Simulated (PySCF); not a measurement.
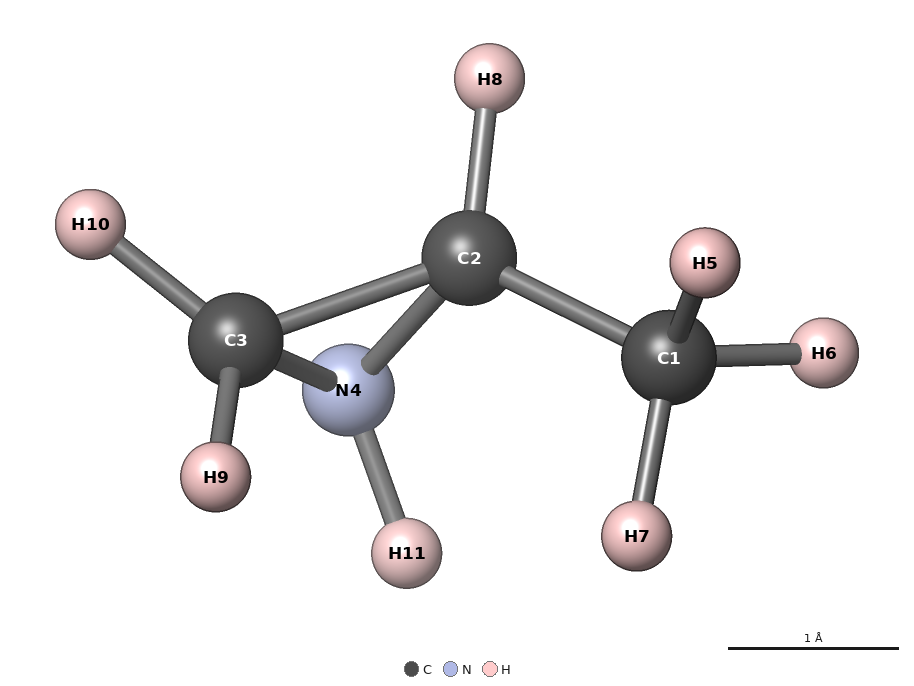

Orthographic view with a scale bar. The geometry was computed by an optimisation with PBE0-D3(BJ)/def2-SVP. No frequency run is at hand to confirm it as a minimum.

Give an XYZ file in the frame of the picture: x to the right, y up, z towards the viewer, origin at the mean of the atomic positions.

```xyz
11
C3H7N
C    1.21  -0.05   0.49
C    0.04   0.53  -0.24
C   -1.33   0.05   0.02
N   -0.67  -0.25  -1.25
H    1.43   0.50   1.41
H    2.12  -0.03  -0.13
H    1.02  -1.10   0.76
H    0.16   1.59  -0.52
H   -1.45  -0.76   0.75
H   -2.19   0.73  -0.04
H   -0.33  -1.21  -1.25
```

The PBE0-D3(BJ)/def2-SVP geometry optimisation behind this (11 atoms in its input) needed 6.6 s (wall time) on one thread of Intel Xeon 6975P-C, with a peak memory of 0.39 GiB. The host was shared with other jobs, which can slow a run.
